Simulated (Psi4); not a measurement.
# DSD-PBEP86/cc-pVDZ (density fitting for correlation) run of C2H6AlCl (SMILES [CH3][Al]([CH3])[Cl])

What is the vertical ionisation energy of C2H6AlCl at DSD-PBEP86/cc-pVDZ (density fitting for correlation)? 

Program for the calculation: Psi4 1.11.

3 further runs of the same task are left out: 3 set aside as unsound or not needed.

### 1 The structure to begin with

C2H6AlCl: 10 atoms, total charge 0, spin state singlet. SMILES: `[CH3][Al]([CH3])[Cl]`. Geometry: relaxed at PBE0-D4/def2-TZVP.

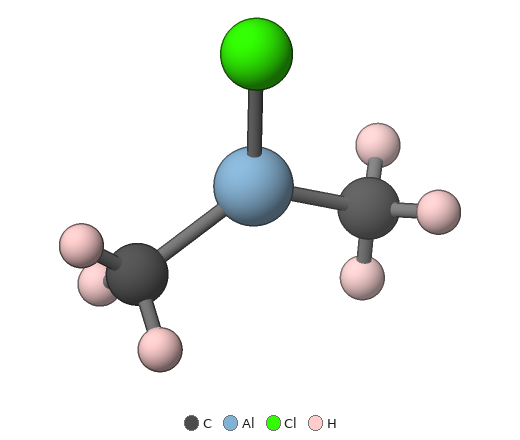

Viewed from a chosen angle; carbon dark grey, aluminium light blue, chlorine green, hydrogen pink.

### 2 The energy at DSD-PBEP86/cc-pVDZ (density fitting for correlation)

Contents of calc.py:

```python
import psi4

psi4.set_memory(1600000000)
psi4.set_num_threads(1)
psi4.core.set_output_file('psi4.out', False)

geom = psi4.geometry("""
0 1
C
Al 1 1.942257
C 2 1.942095 1 125.76271
Cl 2 2.113632 3 116.42394 1 179.96366
H 1 1.091591 2 112.53704 3 -179.35155
H 1 1.095057 5 108.13202 2 -122.62505
H 1 1.095169 5 108.08672 6 -114.85132
H 3 1.09454 2 110.7133 1 121.13043
H 3 1.0927 8 108.07705 2 123.72043
H 3 1.094446 9 108.08443 8 -114.81292
symmetry c1
no_reorient
no_com
""")

options = {'basis': 'cc-pVDZ', 'puream': True, 'e_convergence': 1e-09, 'd_convergence': 1e-08, 'scf_type': 'pk', 'dft_radial_points': 99, 'dft_spherical_points': 590, 'num_frozen_docc': 12}
psi4.set_options(options)

e_tot = psi4.energy('dsd-pbep86')
print(f'dsd-pbep86 energy: {e_tot:.10f} Eh')
for k, v in sorted(psi4.core.scalar_variables().items()):
    print(f'{k:45s} {v:18.10f}')
```

Started as:

```console
$ python calc.py
```

psi4.out, cut to the lines that bear on the results:

```text
[...]
  Running in c1 symmetry.
[...]
  Nuclear repulsion =  189.762250281819917
[...]
  Multiplicity = 1
[...]
  Nalpha       = 24
  Nbeta        = 24
[...]
    Number of basis functions: 94
[...]
   @RKS iter   1:  -781.26887909609650   -6.49271e-01   6.51144e-03 DIIS/ADIIS
[...]
   @RKS iter  10:  -781.47434173259694   -1.42109e-11   4.85991e-09 DIIS
[...]
    Orbital Energies [Eh]
    ---------------------
    Doubly Occupied:
       1A   -103.648027     2A    -57.636606     3A    -10.839551
       4A    -10.839113     5A    -10.150274     6A     -7.713935
       7A     -7.711662     8A     -7.711155     9A     -4.645331
      10A     -3.040923    11A     -3.038397    12A     -3.035589
      13A     -0.974142    14A     -0.852725    15A     -0.843233
      16A     -0.512231    17A     -0.503048    18A     -0.501526
      19A     -0.496958    20A     -0.494328    21A     -0.415107
      22A     -0.413548    23A     -0.410413    24A     -0.361154
[...]
  @RKS Final Energy:  -781.47434173259694
   => Energetics <=
    Nuclear Repulsion Energy =            189.7622502818199166
    One-Electron Energy =               -1456.7702532606713248
    Two-Electron Energy =                 502.5953519066238186
    DFT Exchange-Correlation Energy =     -17.0616906603692797
    Empirical Dispersion Energy =           0.0000000000000000
    VV10 Nonlocal Energy =                  0.0000000000000000
    Total Energy =                       -781.4743417325969403
[...]
 Multipole Moments:
 ------------------------------------------------------------------------------------
     Multipole            Electronic (a.u.)      Nuclear  (a.u.)        Total (a.u.)
 ------------------------------------------------------------------------------------
 L = 1.  Multiply by 2.5417464519 to convert [e a0] to [Debye]
 Dipole X            :         -0.0009198            0.0012788            0.0003590
 Dipole Y            :          7.9546814           -8.7449608           -0.7902794
 Dipole Z            :          4.0879059           -4.5004379           -0.4125319
 Magnitude           :                                                    0.8914731
[...]
```

On the terminal:

```text
dsd-pbep86 energy: -781.7347286404 Eh
CURRENT ENERGY                                   -781.7347286404
CURRENT REFERENCE ENERGY                         -781.4743417326
DD SOLVATION ENERGY                                 0.0000000000
DFT FUNCTIONAL TOTAL ENERGY                      -781.4743417326
DFT TOTAL ENERGY                                 -781.7347286404
DFT VV10 ENERGY                                     0.0000000000
DFT XC ENERGY                                     -17.0616906604
DOUBLE-HYBRID CORRECTION ENERGY                    -0.2603869078
DSD-PBEP86 DOUBLE-HYBRID CORRECTION ENERGY         -0.2603869078
DSD-PBEP86 TOTAL ENERGY                          -781.7347286404
GRID ELECTRONS ALPHA                               23.9999998576
GRID ELECTRONS BETA                                23.9999998576
GRID ELECTRONS TOTAL                               47.9999997152
NUCLEAR REPULSION ENERGY                          189.7622502818
ONE-ELECTRON ENERGY                             -1456.7702532607
PCM POLARIZATION ENERGY                             0.0000000000
PE ENERGY                                           0.0000000000
SCF ITERATION ENERGY                             -781.4743417326
SCF ITERATIONS                                     10.0000000000
SCF TOTAL ENERGY                                 -781.4743417326
TWO-ELECTRON ENERGY                               502.5953519066
XC GRID RADIAL POINTS                              99.0000000000
XC GRID SPHERICAL POINTS                          590.0000000000
XC GRID TOTAL POINTS                           552274.0000000000
```

Wall time 23 s (1 thread of Intel Xeon 6975P-C (Granite Rapids), shared host); peak memory 0.9 GiB.

### 3 The doublet cation at the same level

Contents of job.inp:

```
memory 1600 MB

molecule {
  1 2
  C     -0.517700     1.358200    -0.989200
  Al    -0.252300    -0.446600    -0.322400
  C      0.742200    -0.932200     1.273500
  Cl    -1.112300    -2.038200    -1.415400
  H     -1.121400     1.383800    -1.898300
  H     -1.010200     1.981400    -0.235400
  H      0.443800     1.835600    -1.206000
  H      0.102400    -1.471200     1.979300
  H      1.158700    -0.063300     1.788800
  H      1.566900    -1.607500     1.025200
  symmetry c1
  no_reorient
  no_com
}

set globals {
  basis                cc-pVDZ
  reference            uks
  puream               true
  e_convergence        1e-09
  d_convergence        1e-08
  scf_type             pk
  dft_radial_points    99
  dft_spherical_points 590
  num_frozen_docc      12
  maxiter              100
}

result, w = energy("dsd-pbep86", return_wfn=True)
print_variables()
```

Started as:

```console
$ psi4 -n 1 job.inp job.out
```

job.out, cut to the lines that bear on the results:

```text
[...]
  Running in c1 symmetry.
[...]
  Nuclear repulsion =  189.762243294910661
[...]
  Multiplicity = 2
[...]
  Nalpha       = 24
  Nbeta        = 23
[...]
    Number of basis functions: 94
[...]
   @UKS iter   1:  -780.92211756566007   -3.02510e-01   5.75986e-03 ADIIS/DIIS
[...]
   @UKS iter  19:  -781.11196341180482   -4.18368e-11   7.38904e-09 DIIS
[...]
   @S^2 Observed:                7.920124336E-01
[...]
    Orbital Energies [Eh]
    ---------------------
    Alpha Occupied:
       1A   -103.843264     2A    -57.895277     3A    -11.103965
       4A    -11.103221     5A    -10.344127     6A     -7.907021
       7A     -7.906780     8A     -7.904805     9A     -4.899864
      10A     -3.295947    11A     -3.293696    12A     -3.291359
      13A     -1.164437    14A     -1.110551    15A     -1.100907
      16A     -0.748625    17A     -0.742996    18A     -0.739012
      19A     -0.734471    20A     -0.732329    21A     -0.666178
      22A     -0.637188    23A     -0.592466    24A     -0.591069
    Alpha Virtual:
      25A     -0.156938    26A     -0.120652    27A     -0.055167
[...]
  @UKS Final Energy:  -781.11196341180482
   => Energetics <=
    Nuclear Repulsion Energy =            189.7622432949106610
    One-Electron Energy =               -1445.9482875640633210
    Two-Electron Energy =                 492.0329972641573022
    DFT Exchange-Correlation Energy =     -16.9589164068094327
    Empirical Dispersion Energy =           0.0000000000000000
    VV10 Nonlocal Energy =                  0.0000000000000000
    Total Energy =                       -781.1119634118048225
[...]
 Multipole Moments:
 ------------------------------------------------------------------------------------
     Multipole            Electronic (a.u.)      Nuclear  (a.u.)        Total (a.u.)
 ------------------------------------------------------------------------------------
 L = 1.  Multiply by 2.5417464519 to convert [e a0] to [Debye]
 Dipole X            :         37.4325170          -37.2310062            0.2015108
 Dipole Y            :         68.0902466          -67.7285402            0.3617063
 Dipole Z            :         47.6779444          -47.4200315            0.2579129
 Magnitude           :                                                    0.4878085
[...]
```

Run time: 41 s. Hardware: 1 thread of Intel Xeon 6975P-C (Granite Rapids), shared host; peak memory 0.89 GiB.

### 4 What came out

Level: DSD-PBEP86/cc-pVDZ (density fitting for correlation), 12 core orbitals frozen.

| quantity | value |
| --- | --- |
| singlet C2H6AlCl: total energy | -781.73473 Eh |
| singlet C2H6AlCl: HOMO energy (SCF part's orbitals) | -9.83 eV |
| singlet C2H6AlCl: LUMO energy (SCF part's orbitals) | 1.09 eV |
| singlet C2H6AlCl: HOMO–LUMO gap (SCF part's orbitals) | 10.92 eV |
| doublet cation: total energy | -781.36349 Eh |
| doublet cation: HOMO energy (SCF part's orbitals) (highest over α and β) | -15.77 eV |
| doublet cation: LUMO energy (SCF part's orbitals) (lowest over α and β) | -9.86 eV |
| doublet cation: ⟨S²⟩ | 0.792 |
| vertical ionisation energy (to the doublet cation) | 10.102 eV |

In words: Removing an electron at fixed nuclei costs 10.10 eV (975 kJ/mol). The negative HOMO energy of the first species, 9.83 eV, lies 0.27 eV below that difference.
